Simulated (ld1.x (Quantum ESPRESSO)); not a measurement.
## P: pseudopotential generation

Phosphorus (P, Z = 15), core [Ne], reference valence 3s2 3p2.75 (an ion of charge +0.25), valence charge 5. Computed at this level: ultrasoft potential, PBE, scalar-relativistic, made with ld1.x (Quantum ESPRESSO) 7.5.

**Results in brief**

- outcome: generated
- cutoffs needed: 12 Ry and 21 Ry (the cutoffs, on a coarse ladder, from which the occupation-weighted sum of valence levels, in a spherical-Bessel basis at the reference potential, stays within 10 and 1 mRy of its value at 400 Ry); ghost states and empty shells don't enter this sum
- ghost test: no ghost state below the valence levels in the s, p, d, f channels (spherical-Bessel basis up to 400 Ry, 20 bohr box)
- configuration tests: test run stopped at test 4 of 7 (negative rho)
- lowest eigenvalue of the overlap operator S in a Bessel basis (separate test): 0.45 (s channel)
- density cutoff estimated by the generator: 99 Ry
- largest excitation error among the tests solved: -13 meV (all-electron minus pseudo) for 3s2 3p1
- range over which the phases arctan(r u′/u) at the test radius agree within 0.05 rad (a looser test near the poles than one of phase shifts): s: up to about 3.5 Ry; p: up to about 4.5 Ry
- hardware: 1 CPU thread, shared host
- wall time: 0.63 s

**Input file**
```
 &input
   title='P', zed=15., rel=1, dft='PBE', iswitch=3,
   config='[Ne] 3s2 3p2.75',
   nld=2, rlderiv=2.35, eminld=-3.0, emaxld=5.0, deld=0.02
 /
 &inputp
   pseudotype=3, tm=.true., lloc=-2, rcloc=2.15,
   nlcc=.true., new_core_ps=.true., rcore=1.85,
   which_augfun='PSQ', rmatch_augfun_nc=.true.,
   file_pseudopw='P.UPF', file_wfcaegen='ae.wfc', file_wfcncgen='nc.wfc', file_beta='beta', file_chi='chi', file_wfcusgen='us.wfc'
 /
4
3S  1  0   2.00   0.00  1.75  1.85  0.0
3S  1  0   0.00  -0.35  1.75  1.85  0.0
3P  2  1   2.75   0.00  1.70  1.80  0.0
3P  2  1   0.00   0.70  1.70  1.80  0.0
 &test
   configts(1)='3s2 3p2.75'
 /
```

**Input of the test run**
```
 &input
   title='P', zed=15., rel=1, dft='PBE', iswitch=2,
   config='[Ne] 3s2 3p2.75'
 /
 &test
   file_pseudo='P.UPF', nconf=8,
   configts(1)='3s2 3p2.75',
   configts(2)='3s2 3p3',
   configts(3)='3s2 3p2',
   configts(4)='3s2 3p1',
   configts(5)='3s1 3p0',
   configts(6)='3s2 3p3.3',
   configts(7)='3s1 3p3',
   configts(8)='3s0 3p5'
 /
```

Command:
```bash
ld1.x < P.in > P.out
```

**The program's output**
```
     Program LD1 v.7.5
     --------------------------- All-electron run ----------------------------

     P
     scalar relativistic calculation

     atomic number is 15.00
     dft =PBE   lsd =0 sic =0 latt =0  beta=0.20 tr2=1.0E-14
     Exchange-correlation= PBE
                           (   1   4   3   4   0   0   0)
     mesh =1147 r(mesh) = 101.18493 a.u. xmin = -7.00 dx = 0.01250
     1 Ry =  13.60569312 eV, c = 137.03599908

     n l     nl                  e(Ry)          e(Ha)          e(eV)
     1 0     1S 1( 2.00)      -153.3641       -76.6820     -2086.6247
     2 0     2S 1( 2.00)       -12.9660        -6.4830      -176.4111
     2 1     2P 1( 6.00)        -9.3282        -4.6641      -126.9168
     3 0     3S 1( 2.00)        -1.1866        -0.5933       -16.1442
     3 1     3P 1( 2.75)        -0.5536        -0.2768        -7.5322

     final scf error:  7.0E-15 reached in  24 iterations

     Etot =    -683.686023 Ry,    -341.843012 Ha,   -9302.022225 eV

     Ekin =     685.835693 Ry,     342.917846 Ha,    9331.269969 eV
     Encl =   -1628.182514 Ry,    -814.091257 Ha,  -22152.551627 eV
     Eh   =     304.521387 Ry,     152.260693 Ha,    4143.224538 eV
     Exc  =     -45.860589 Ry,     -22.930295 Ha,    -623.965105 eV

     normalization and overlap integrals

     s(1S/1S) =  1.000000  <r> =   0.1036  <r2> =    0.0144  r(max) =   0.0675
     s(2S/2S) =  1.000000  <r> =   0.5197  <r2> =    0.3220  r(max) =   0.4187
     s(2P/2P) =  1.000000  <r> =   0.4852  <r2> =    0.2956  r(max) =   0.3559
     s(3S/3S) =  1.000000  <r> =   1.8777  <r2> =    4.0954  r(max) =   1.5753
     s(3P/3P) =  1.000000  <r> =   2.3035  <r2> =    6.3420  r(max) =   1.8075

     ------------------------ End of All-electron run ------------------------

     --------------------- Generating US pseudopotential ---------------------

      Generating local potential from pseudized AE potential:
      Matching radius rcloc =   2.1500
      Enforcing V''(0)=0 (lloc=-2)

      Local pseudo, rcloc= 2.153 Estimated cut-off energy=     6.61 Ry

      Computing core charge for nlcc:

       r > 1.85 : true rho core
      Core charge pseudized with two Bessel functions
      Integrated core pseudo-charge :   0.24
      Wfc-us  3S rcutus= 1.853  Estimated cut-off energy=    13.63 Ry
      Wfc-us  3S rcutus= 1.853  Estimated cut-off energy=    15.54 Ry
      Wfc-us  3P rcutus= 1.808  Estimated cut-off energy=    22.89 Ry
      Wfc-us  3P rcutus= 1.808  Estimated cut-off energy=    25.57 Ry

     Q pseudized with Bessel functions
     Expected ecutrho=      99.4914 due to l1=  1   l2=  1

     ------------------- End of pseudopotential generation -------------------

     --------------------------- All-electron run ----------------------------

     P
     scalar relativistic calculation

     atomic number is 15.00
     dft =PBE   lsd =0 sic =0 latt =0  beta=0.20 tr2=1.0E-14
     Exchange-correlation= PBE
                           (   1   4   3   4   0   0   0)
     mesh =1147 r(mesh) = 101.18493 a.u. xmin = -7.00 dx = 0.01250
     1 Ry =  13.60569312 eV, c = 137.03599908

     n l     nl                  e(Ry)          e(Ha)          e(eV)
     1 0     1S 1( 2.00)      -153.3641       -76.6820     -2086.6247
     2 0     2S 1( 2.00)       -12.9660        -6.4830      -176.4111
     2 1     2P 1( 6.00)        -9.3282        -4.6641      -126.9168
     3 0     3S 1( 2.00)        -1.1866        -0.5933       -16.1442
     3 1     3P 1( 2.75)        -0.5536        -0.2768        -7.5322

     final scf error:  7.0E-15 reached in  24 iterations

     Etot =    -683.686023 Ry,    -341.843012 Ha,   -9302.022225 eV

     Ekin =     685.835693 Ry,     342.917846 Ha,    9331.269969 eV
     Encl =   -1628.182514 Ry,    -814.091257 Ha,  -22152.551627 eV
     Eh   =     304.521387 Ry,     152.260693 Ha,    4143.224538 eV
     Exc  =     -45.860589 Ry,     -22.930295 Ha,    -623.965105 eV

     normalization and overlap integrals

     s(1S/1S) =  1.000000  <r> =   0.1036  <r2> =    0.0144  r(max) =   0.0675
     s(2S/2S) =  1.000000  <r> =   0.5197  <r2> =    0.3220  r(max) =   0.4187
     s(2P/2P) =  1.000000  <r> =   0.4852  <r2> =    0.2956  r(max) =   0.3559
     s(3S/3S) =  1.000000  <r> =   1.8777  <r2> =    4.0954  r(max) =   1.5753
     s(3P/3P) =  1.000000  <r> =   2.3035  <r2> =    6.3420  r(max) =   1.8075

     ------------------------ End of All-electron run ------------------------

     Computing logarithmic derivative in   2.33548
     Computing logarithmic derivative in   2.33548
     Computing the partial wave expansion
     R is outside the sphere for l=    0 j= 0.00
     R is outside the sphere for l=    0 j= 0.00
     R is outside the sphere for l=    1 j= 0.00
     R is outside the sphere for l=    1 j= 0.00

     ---------------------- Testing the pseudopotential ----------------------

     P
     scalar relativistic calculation

     atomic number is 15.00   valence charge is  5.00
     dft =PBE   lsd =0 sic =0 latt =0  beta=0.20 tr2=1.0E-14
     mesh =1147 r(mesh) = 101.18493 xmin = -7.00 dx = 0.01250

     n l     nl             e AE (Ry)        e PS (Ry)    De AE-PS (Ry)
     1 0     3S   1( 2.00)       -1.18658       -1.18658        0.00000
     2 1     3P   1( 2.75)       -0.55361       -0.55361        0.00000

     eps = 1.7E-15  iter =  3

     Etot =    -683.686023 Ry,    -341.843012 Ha,   -9302.022225 eV
     Etotps =   -12.876996 Ry,      -6.438498 Ha,    -175.200458 eV

     Ekin =       4.897936 Ry,       2.448968 Ha,      66.639817 eV
     Encl =     -23.894555 Ry,     -11.947278 Ha,    -325.101985 eV
     Ehrt =       9.632901 Ry,       4.816451 Ha,     131.062297 eV
     Ecxc =      -3.063896 Ry,      -1.531948 Ha,     -41.686424 eV
     (Ecc =      -0.126106 Ry,      -0.063053 Ha,      -1.715758 eV)
     Epseu=      -0.449383 Ry,      -0.224691 Ha,      -6.114163 eV

     ---------------------- End of pseudopotential test ----------------------
```

**Output of the test run (extracts)**
```
     ---------------------- Testing the pseudopotential ----------------------

     P
     scalar relativistic calculation

     atomic number is 15.00   valence charge is  5.00
     dft =PBE   lsd =0 sic =0 latt =0  beta=0.20 tr2=1.0E-14
     mesh =1147 r(mesh) = 101.18493 xmin = -7.00 dx = 0.01250

     n l     nl             e AE (Ry)        e PS (Ry)    De AE-PS (Ry)
     1 0     3S   1( 2.00)       -1.18658       -1.18658        0.00000
     2 1     3P   1( 2.75)       -0.55361       -0.55361        0.00000

     eps = 1.7E-15  iter =  3

     Etot =    -683.686023 Ry,    -341.843012 Ha,   -9302.022224 eV
     Etotps =   -12.876996 Ry,      -6.438498 Ha,    -175.200458 eV

     Ekin =       4.897936 Ry,       2.448968 Ha,      66.639817 eV
     Encl =     -23.894555 Ry,     -11.947278 Ha,    -325.101985 eV
     Ehrt =       9.632901 Ry,       4.816451 Ha,     131.062297 eV
     Ecxc =      -3.063896 Ry,      -1.531948 Ha,     -41.686424 eV
     (Ecc =      -0.126106 Ry,      -0.063053 Ha,      -1.715758 eV)
     Epseu=      -0.449383 Ry,      -0.224691 Ha,      -6.114163 eV

     ---------------------- End of pseudopotential test ----------------------

     ---------------------- Testing the pseudopotential ----------------------

     P
     scalar relativistic calculation

     atomic number is 15.00   valence charge is  5.00
     dft =PBE   lsd =0 sic =0 latt =0  beta=0.20 tr2=1.0E-14
     mesh =1147 r(mesh) = 101.18493 xmin = -7.00 dx = 0.01250

     n l     nl             e AE (Ry)        e PS (Ry)    De AE-PS (Ry)
     1 0     3S   1( 2.00)       -1.02672       -1.02661       -0.00011
     2 1     3P   1( 3.00)       -0.40475       -0.40473       -0.00002

     eps = 1.6E-15  iter =  9

     Etot =    -683.805637 Ry,    -341.902819 Ha,   -9303.649656 eV
     Etotps =   -12.996616 Ry,      -6.498308 Ha,    -176.827963 eV
     dEtot_ae =      -0.119614 Ry
     dEtot_ps =      -0.119619 Ry,   Delta E=       0.000005 Ry

     Ekin =       4.998974 Ry,       2.499487 Ha,      68.014511 eV
     Encl =     -24.762955 Ry,     -12.381478 Ha,    -336.917172 eV
     Ehrt =      10.417348 Ry,       5.208674 Ha,     141.735234 eV
     Ecxc =      -3.187001 Ry,      -1.593501 Ha,     -43.361362 eV
     (Ecc =      -0.126106 Ry,      -0.063053 Ha,      -1.715758 eV)
     Epseu=      -0.462981 Ry,      -0.231490 Ha,      -6.299174 eV

     ---------------------- End of pseudopotential test ----------------------

     ---------------------- Testing the pseudopotential ----------------------

     P
     scalar relativistic calculation

     atomic number is 15.00   valence charge is  5.00
     dft =PBE   lsd =0 sic =0 latt =0  beta=0.20 tr2=1.0E-14
     mesh =1147 r(mesh) = 101.18493 xmin = -7.00 dx = 0.01250

     n l     nl             e AE (Ry)        e PS (Ry)    De AE-PS (Ry)
     1 0     3S   1( 2.00)       -1.71157       -1.71221        0.00064
     2 1     3P   1( 2.00)       -1.04479       -1.04506        0.00027

     eps = 3.1E-16  iter =  9

     Etot =    -683.090526 Ry,    -341.545263 Ha,   -9293.920070 eV
     Etotps =   -12.281386 Ry,      -6.140693 Ha,    -167.096770 eV
     dEtot_ae =       0.595497 Ry
     dEtot_ps =       0.595610 Ry,   Delta E=      -0.000113 Ry

     Ekin =       4.449737 Ry,       2.224869 Ha,      60.541759 eV
     Encl =     -20.991229 Ry,     -10.495615 Ha,    -285.600224 eV
     Ehrt =       7.296979 Ry,       3.648490 Ha,      99.280460 eV
     Ecxc =      -2.651492 Ry,      -1.325746 Ha,     -36.075390 eV
     (Ecc =      -0.126106 Ry,      -0.063053 Ha,      -1.715758 eV)
     Epseu=      -0.385381 Ry,      -0.192690 Ha,      -5.243375 eV

     ---------------------- End of pseudopotential test ----------------------

     ---------------------- Testing the pseudopotential ----------------------

     P
     scalar relativistic calculation

     atomic number is 15.00   valence charge is  5.00
     dft =PBE   lsd =0 sic =0 latt =0  beta=0.20 tr2=1.0E-14
     mesh =1147 r(mesh) = 101.18493 xmin = -7.00 dx = 0.01250

     n l     nl             e AE (Ry)        e PS (Ry)    De AE-PS (Ry)
     1 0     3S   1( 2.00)       -2.49572       -2.49807        0.00234
     2 1     3P   1( 1.00)       -1.78418       -1.78557        0.00138

     eps = 1.4E-15  iter =  7

     Etot =    -681.683247 Ry,    -340.841624 Ha,   -9274.773072 eV
     Etotps =   -10.873280 Ry,      -5.436640 Ha,    -147.938513 eV
     dEtot_ae =       2.002776 Ry
     dEtot_ps =       2.003716 Ry,   Delta E=      -0.000940 Ry

     Ekin =       3.503449 Ry,       1.751724 Ha,      47.666851 eV
     Encl =     -16.549144 Ry,      -8.274572 Ha,    -225.162576 eV
     Ehrt =       4.444104 Ry,       2.222052 Ha,      60.465109 eV
     Ecxc =      -2.034027 Ry,      -1.017013 Ha,     -27.674341 eV
     (Ecc =      -0.126106 Ry,      -0.063053 Ha,      -1.715758 eV)
     Epseu=      -0.237662 Ry,      -0.118831 Ha,      -3.233554 eV

     ---------------------- End of pseudopotential test ----------------------
```

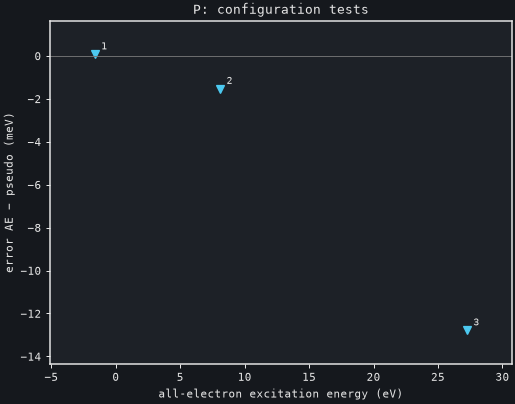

*Errors, all-electron minus pseudo, of the energies of valence configurations relative to the unpolarised reference 3s2 3p2.75. Points: 1 = 3s2 3p3; 2 = 3s2 3p2; 3 = 3s2 3p1. Not all tests gave a result: test run stopped at test 4 of 7 (negative rho).*

- Worst configuration: 3s2 3p1 (charge +2): the error is -13 meV on an all-electron energy of +27.25 eV relative to the reference, or 0.047 %.
- Configurations within 10 meV and within 50 meV: 2 and 3 of 3.

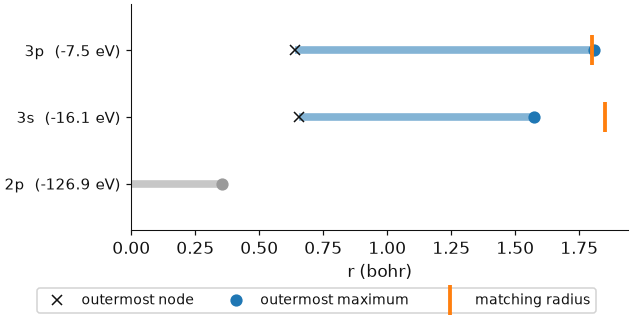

*Outer shells of the all-electron reference atom: each bar runs from the outermost node (or the nucleus) to the outermost maximum of u(r); the tick is the radius chosen for the pseudo-wave. Shells without a tick have no pseudo-wave of their own. Levels, nodes and maxima are from ld1.x, scalar-relativistic.*

- Radii against the shells: 3s: 1.85 bohr, outside the maximum; 3p: 1.80 bohr, between node and maximum.

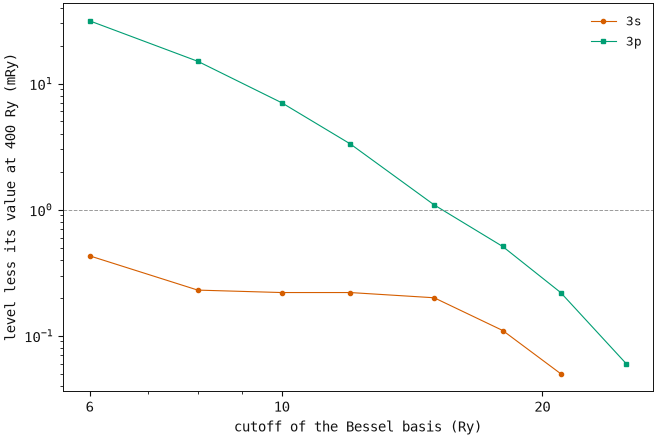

*The pseudo-atom Hamiltonian at the reference potential is diagonalised in spherical Bessel functions (20 bohr box) up to the cutoff. Curves: distance of each valence level from its value at 400 Ry.*

- Hardest occupied shell: 3p: its level needs 18 Ry to come within 1 mRy, against 6 Ry or less for 3s.
- Cutoffs from which each level stays within 1 mRy: 3s: 6 Ry or less; 3p: 18 Ry.
- Cutoffs for 10 and 1 mRy in the occupation-weighted sum of levels: 12 Ry and 21 Ry, on the ladder of cutoffs that was run.

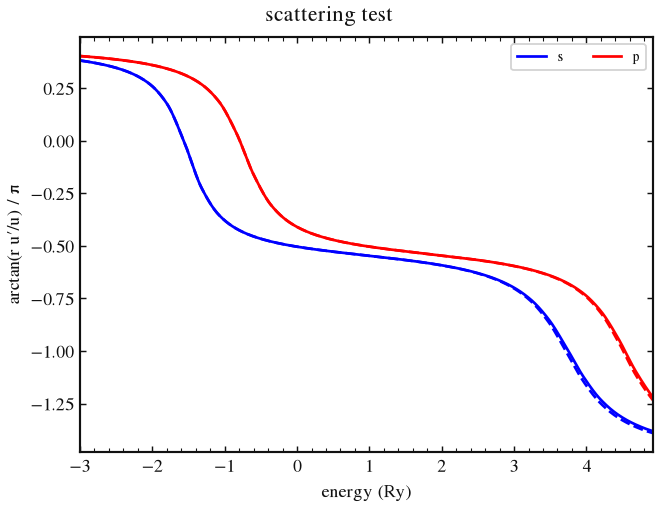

*Unwrapped phase arctan(r u′/u) in units of π against energy, all-electron (solid) and pseudo (dashed); the pseudo phase is matched to the all-electron one at the reference energy. Here u = r R(r).*

- Ghost states: the plot shows none: the two phases stay within 0.08 rad of each other in all channels drawn. The separate test gives: no ghost state below the valence levels in the s, p, d, f channels.
- Range over which the phases agree within 0.05 rad: s: up to about 3.5 Ry; p: up to about 4.5 Ry.
- Poles, where the radial function vanishes at the test radius: s: all-electron at -0.1 Ry, pseudo at -0.1 Ry; p: all-electron at 0.9 Ry, pseudo at 0.9 Ry.

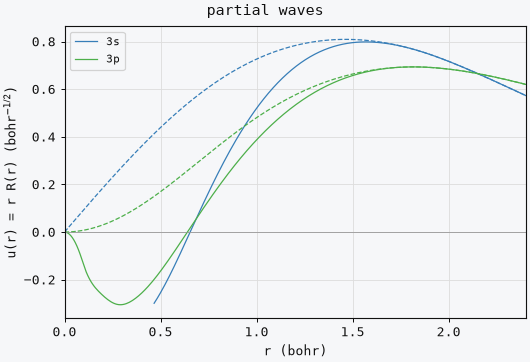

*Pseudo-waves (dashed) against the all-electron radial functions (solid). The innermost oscillations of some all-electron curves aren't drawn. Reference configuration 3s2 3p2.75.*

- Matching radii: 3s at 1.85 bohr; 3p at 1.80 bohr. The curves merge smoothly, so the plot gives these only roughly.
- Nodes of the pseudo-waves: 3s has no node; 3p has no node.
- Cutoffs needed: 12 Ry (loose) and 21 Ry (tight), as the cutoffs, on a coarse ladder, from which the occupation-weighted sum of valence levels, in a spherical-Bessel basis at the reference potential, stays within 10 and 1 mRy of its value at 400 Ry.
